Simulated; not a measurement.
## Mn: geometry relaxation (part 1 of 2)

System: Mn (P6₃/mmc, 2 atoms in the cell).
Method: DFT PBE, scalar-relativistic, plane waves, PAW, spin-polarised.

The structure was built on a prototype by a generator; it need not be a known phase. Figures and captions count atoms from 1; the log counts them from 0 in places.

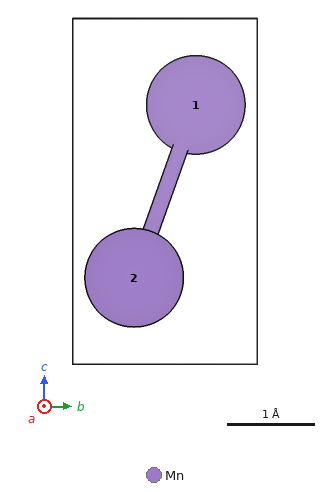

**Figure 1.** The starting structure (ball-and-stick view of the cell of the calculation, along the a axis; atoms are numbered from 1 in the order of the input).

The input:
```yaml
crystal:
  lattice:
    - [2.4803509699, 0.0, 0.0]
    - [-1.240175485, 2.1480469502, 0.0]
    - [0.0, 0.0, 4.0171414484]
  atoms:
    - { symbol: Mn, position: [0.3333333333, 0.6666666667, 0.75], spin: 0.05 }
    - { symbol: Mn, position: [0.6666666667, 0.3333333333, 0.25], spin: 0.05 }
basis:
  ecutwfc: 600
  ecutrho_ratio: 5
kpoints:
  mp_grid: { grid: [20, 20, 10] }
hamiltonian:
  xc: pbe
scf:
  occupations: { method: gaussian, width: 0.05 }
output:
  forces: true
  stress: true
  eigenvalues: true
  populations: true
magnetization:
  spin_polarized: true
relax:
  f_tol: 0.01
  max_steps: 30
  cell: { stress_tol: 0.04 }
```

Output:
```
Engine: dft, x86_64-unknown-linux-gnu
Pseudopotentials: kind: paw
Pseudopotential: Mn, paw, valence charge 15, recommended cutoff 420 eV (normal), Mn.paw
Functional definition: PBE
  parameter kappa = 0.804
  parameter beta = 0.06672455060314922
  exchange = pbe_x(kappa = kappa, mu = beta*pi^2/3)
  correlation = pbe_c(beta = beta)
Crystal: 2 atoms, lattice volume = 21.403 Å³
Basis set: ecut = 600 eV, 701 PW (Γ), exchange–correlation on 48×48×72 points (8 copies of the dense FFT grid, shifted against one another)
Bands: 20, of which v1, the nominal top of the filled ones, is band 15 counted from 1 (14 counted from 0)
Symmetry: 24 space group operations
Space group: P63/mmc (ITA 194), of the structure as read, at distance tolerance 2.8e-5 Å
Magnetic group: BNS 194.263 (UNI 1493), of the structure as read, at distance tolerance 2.8e-5 Å
k-points: 264 of 4000
Non-local potential: Mn, projectors of the file, l = 0: 3, l = 1: 2, l = 2: 3, l = 3: 1
PAW form: soft (Blöchl's): semilocal exchange-correlation on the pseudo side does not see the compensation charge
PAW one-centre angular grid: Mn, 590 points (default); XC on 64 Gauss nodes
Initial density: superposition of atomic densities (chi_scale 0.1, normalization cell)
Starting moments: Σ|m| = 0.1 μB on 2 of 2 sites
Initial wavefunctions: pseudopotential atomic-orbital guess
Functional: x = pbe(κ = 0.804, μ = 0.2195149727645171), c = pbe(β = 0.06672455060314922)
SCF iter   1: F=—  HF=-7798.711682 eV  |F-HF|=—  |Δ(HF+E_count)|=         —  Δρ=8.94e-2 (↑8.94e-2 ↓8.60e-2)  dr2=4.69e0  dr2_m=8.07e-4  M=0.057 μB ∫|m|=0.058 μB  β_m=0.30  ethr=3.10e-3  ⟨swp⟩=3.4  Hψ=37836  notcnv=0
Mixer restart at iter 1: flushing history
preconditioner: auto → none  [metal: Δε(μ)=0.000 eV  Ē_g=5.357 eV  σ=0.050 eV  W_gap=0.00  n_scr=2 (ndim 8)  ℏωp=30.0 eV  f_vac=0.000  D(μ)=1.77/eV (n_scr^D=22)  sad-step TF]
SCF iter   2: F=—  HF=-7796.476209 eV  |F-HF|=—  |Δ(HF+E_count)|=    2.24e0  Δρ=3.69e-2 (↑3.69e-2 ↓3.43e-2)  dr2=8.63e-1  dr2_m=4.98e-4  M=0.054 μB ∫|m|=0.055 μB  β_m=0.39  ethr=3.10e-3  ⟨swp⟩=2.5  Hψ=22013  notcnv=0  defer=409
SCF iter   3: F=—  HF=-7796.805254 eV  |F-HF|=—  |Δ(HF+E_count)|=   3.29e-1  Δρ=1.13e-2 (↑1.02e-2 ↓1.13e-2)  dr2=3.13e-2  dr2_m=1.15e-4  M=0.053 μB ∫|m|=0.053 μB  β_m=0.54  ethr=2.88e-3  ⟨swp⟩=2.0  Hψ=16135  notcnv=0  defer=409
SCF iter   4: F=—  HF=-7797.392196 eV  |F-HF|=—  |Δ(HF+E_count)|=         —  Δρ=9.74e-3 (↑5.90e-3 ↓9.74e-3)  dr2=3.16e-2  dr2_m=9.14e-4  M=0.021 μB ∫|m|=0.022 μB  β_m=0.54  ethr=1.04e-4  ⟨swp⟩=2.1  Hψ=23273  notcnv=0  defer=380
Mixer restart at iter 4: flushing history
SCF iter   5: F=—  HF=-7797.527509 eV  |F-HF|=—  |Δ(HF+E_count)|=   1.35e-1  Δρ=3.10e-3 (↑3.10e-3 ↓9.59e-4)  dr2=1.29e-3  dr2_m=4.08e-4  M=0.014 μB ∫|m|=0.014 μB  β_m=0.53  ethr=1.04e-4  ⟨swp⟩=2.0  Hψ=19038  notcnv=0  defer=380
SCF iter   6: F=—  HF=-7797.552929 eV  |F-HF|=—  |Δ(HF+E_count)|=   2.54e-2  Δρ=4.50e-3 (↑2.60e-3 ↓4.50e-3)  dr2=7.55e-3  dr2_m=2.17e-4  M=0.009 μB ∫|m|=0.009 μB  β_m=0.53  ethr=4.31e-6  ⟨swp⟩=2.1  Hψ=21751  notcnv=0  defer=372
SCF iter   7: F=—  HF=-7797.573949 eV  |F-HF|=—  |Δ(HF+E_count)|=   2.10e-2  Δρ=9.68e-4 (↑9.12e-4 ↓9.68e-4)  dr2=3.60e-4  dr2_m=7.32e-7  M=0.000 μB ∫|m|=0.001 μB  β_m=0.57  ethr=4.31e-6  ⟨swp⟩=2.7  Hψ=22329  notcnv=0  defer=363
SCF iter   8: F=—  HF=-7797.575937 eV  |F-HF|=—  |Δ(HF+E_count)|=   1.99e-3  Δρ=3.20e-4 (↑3.20e-4 ↓2.16e-4)  dr2=2.81e-5  dr2_m=8.70e-7  M=0.001 μB ∫|m|=0.001 μB  β_m=0.78  ethr=1.20e-6  ⟨swp⟩=2.0  Hψ=19251  notcnv=0  defer=362
SCF iter   9: F=—  HF=-7797.576044 eV  |F-HF|=—  |Δ(HF+E_count)|=   1.07e-4  Δρ=8.27e-5 (↑8.27e-5 ↓2.34e-5)  dr2=1.02e-6  dr2_m=2.84e-7  M=0.001 μB ∫|m|=0.001 μB  β_m=0.89  ethr=9.38e-8  ⟨swp⟩=2.0  Hψ=16615  notcnv=0  defer=362
SCF iter  10: F=—  HF=-7797.576046 eV  |F-HF|=—  |Δ(HF+E_count)|=   2.05e-6  Δρ=3.80e-5 (↑3.80e-5 ↓3.17e-5)  dr2=7.31e-7  dr2_m=2.52e-9  M=0.000 μB ∫|m|=0.000 μB  β_m=0.88  ethr=3.39e-9  ⟨swp⟩=2.4  Hψ=16338  notcnv=0  defer=362
SCF iter  11: F=—  HF=-7797.576047 eV  |F-HF|=—  |Δ(HF+E_count)|=   2.98e-7  Δρ=9.31e-6 (↑8.47e-6 ↓9.31e-6)  dr2=4.89e-8  dr2_m=6.13e-11  M=-0.000 μB ∫|m|=0.000 μB  β_m=0.91  ethr=2.44e-9  ⟨swp⟩=2.0  Hψ=13940  notcnv=0  defer=362
SCF iter  12: F=—  HF=-7797.576047 eV  |F-HF|=—  |Δ(HF+E_count)|=   3.26e-8  Δρ=3.38e-7 (↑3.38e-7 ↓2.59e-7)  dr2=4.14e-11  dr2_m=1.48e-12  M=-0.000 μB ∫|m|=0.000 μB  β_m=0.90  ethr=1.63e-10  ⟨swp⟩=2.4  Hψ=16115  notcnv=0  defer=362
SCF iter  13: F=-7797.576047 eV  HF=-7797.576047 eV  |F-HF|=7.28e-12  |Δ(HF+E_count)|=  1.64e-11  Δρ=1.39e-7 (↑1.39e-7 ↓1.27e-7)  dr2=1.05e-11  dr2_m=8.96e-14  M=0.000 μB ∫|m|=0.000 μB  ethr=1.00e-12  ⟨swp⟩=4.4  Hψ=33608  notcnv=0
WARN: the starting moments were not kept: the SCF closed with an absolute magnetisation of 5.7e-7 μB, where they sum to 0.1 μB in size (2 sites). That is at most 0.1 of that sum. Measured as dr2_m measures the in/out step, that magnetisation stands 2.0e-13 eV from none, at or under the dr2_threshold of 1.0e-7 eV: it is no larger than a step whose dr2_m would equal this threshold. The system may hold no moment; this SCF shows only that its start led to no more than that. To try another start: raise the starting moments (crystal.atoms[].spin, magnetization.per_species, magnetization.initial_magnetization, or on a non-collinear deck that types none of these the spinor_matrix: blocks that start its atoms; where the total moment is fixed, keep their sum and leave initial_magnetization as it is; typed ones take the place of any that the run laid by itself, positive ones on a crystal's lanthanoids without a Hubbard term where scf.initial_density.shell_occupations: [] is typed) or, if the notice of its spin-set hold's release reads "site moments contracting" or "site moments show no strong build", lengthen the hold (scf.mixing.spin_hold: { on: { confirm: 4 } }). Each may lead to a state that holds a moment. A second SCF, from the converged charge density, with the starting moments and any scf.initial_density.shell_occupations laid on it anew, would have followed, and was not run: the deck does not ask for one (magnetization.retry_lost_moments is false, the default). To let it run, set magnetization.retry_lost_moments: true and run the deck again, where that key's refused combinations let it; where memory then withholds it, that run's warning says so.
SCF 1 converged in 13 iterations: F = -7797.576047 eV  dr2 = 1.05e-11
  greatest PAW one-centre occupation: 1.000 electrons in one spin orbital (limit 2), on the Mn atom at site 1 (counted from 0), in its partial waves of l = 0
relax step   1: F+E_penalty+E_count = -7797.57604675 eV  Δ(F+E_penalty+E_count) = +0.000e0 eV  max|allowed force component| = 2.632e-17 eV/Å  Δτ_max = 0.0000 Å  P = -0.055 GPa  Ω = 21.403 Å³  (13 SCF iters, dr2 threshold 1.00e-7 eV, accepted)
Crystal: 2 atoms, lattice volume = 21.400 Å³
Initial density: handed on by an earlier stage of this run
Starting moments: Σ|m| = 0.1 μB on 2 of 2 sites; this step starts from the density that it was given
Initial wavefunctions: those handed on with the density
iter 1 solved again at ethr=3.03e-9 eV; its pass at ethr=3.10e-3 eV (dr2=9.10e-7 eV) is discarded
SCF iter   1: F=—  HF=-7797.576066 eV  |F-HF|=—  |Δ(HF+E_count)|=         —  Δρ=5.25e-5 (↑5.12e-5 ↓5.25e-5)  dr2=1.20e-6  dr2_m=5.42e-10  M=0.000 μB ∫|m|=0.000 μB  β_m=0.65  ethr=3.03e-9  ⟨swp⟩=2.0  Hψ=50566  notcnv=0
preconditioner: auto → none  [metal: Δε(μ)=0.004 eV  Ē_g=4.512 eV  σ=0.050 eV  W_gap=0.04  n_scr=2 (ndim 8)  ℏωp=30.0 eV  f_vac=0.000  D(μ)=2.87/eV (n_scr^D=36)]
SCF iter   2: F=—  HF=-7797.576067 eV  |F-HF|=—  |Δ(HF+E_count)|=   7.52e-7  Δρ=3.09e-5 (↑3.04e-5 ↓3.09e-5)  dr2=4.26e-7  dr2_m=1.21e-10  M=0.000 μB ∫|m|=0.000 μB  β_m=0.49  ethr=3.03e-9  ⟨swp⟩=2.8  Hψ=17788  notcnv=0
SCF iter   3: F=—  HF=-7797.576067 eV  |F-HF|=—  |Δ(HF+E_count)|=   2.25e-7  Δρ=1.38e-5 (↑1.34e-5 ↓1.38e-5)  dr2=5.73e-8  dr2_m=5.78e-11  M=0.000 μB ∫|m|=0.000 μB  β_m=0.49  ethr=1.42e-9  ⟨swp⟩=2.2  Hψ=16880  notcnv=0
SCF iter   4: F=—  HF=-7797.576067 eV  |F-HF|=—  |Δ(HF+E_count)|=   1.55e-7  Δρ=4.99e-6 (↑4.70e-6 ↓4.99e-6)  dr2=7.37e-9  dr2_m=1.11e-11  M=0.000 μB ∫|m|=0.000 μB  β_m=0.74  ethr=1.91e-10  ⟨swp⟩=2.2  Hψ=14768  notcnv=0
SCF iter   5: F=-7797.576067 eV  HF=-7797.576068 eV  |F-HF|=1.19e-8  |Δ(HF+E_count)|=   1.11e-7  Δρ=5.17e-6 (↑5.13e-6 ↓5.17e-6)  dr2=1.67e-8  dr2_m=2.94e-13  M=0.000 μB ∫|m|=0.000 μB  ethr=2.46e-11  ⟨swp⟩=1.8  Hψ=32362  notcnv=0
the starting moments were not kept: the SCF closed with an absolute magnetisation of 9.3e-7 μB, where they sum to 0.1 μB in size (2 sites). That is at most 0.1 of that sum. Measured as dr2_m measures the in/out step, that magnetisation stands 6.0e-13 eV from none, at or under the dr2_threshold of 2.0e-7 eV: it is no larger than a step whose dr2_m would equal this threshold.
SCF 2 converged in 5 iterations: F = -7797.576067 eV  dr2 = 1.67e-8
relax step   2: F+E_penalty+E_count = -7797.57606749 eV  Δ(F+E_penalty+E_count) = -2.074e-5 eV  max|allowed force component| = 9.252e-18 eV/Å  Δτ_max = 0.0000 Å  P = -0.023 GPa  Ω = 21.400 Å³  energy of the carried Pulay correction = +2.347e-7 eV  (5 SCF iters, dr2 threshold 2.00e-7 eV, accepted)
Crystal: 2 atoms, lattice volume = 21.399 Å³
iter 1 solved again at ethr=2.80e-9 eV; its pass at ethr=3.10e-3 eV (dr2=8.41e-7 eV) is discarded
```

Run time: the PBE cell relaxation behind this (2 atoms in its input) took 17 s of wall time on 2 threads (processor not recorded). The program was a development build.
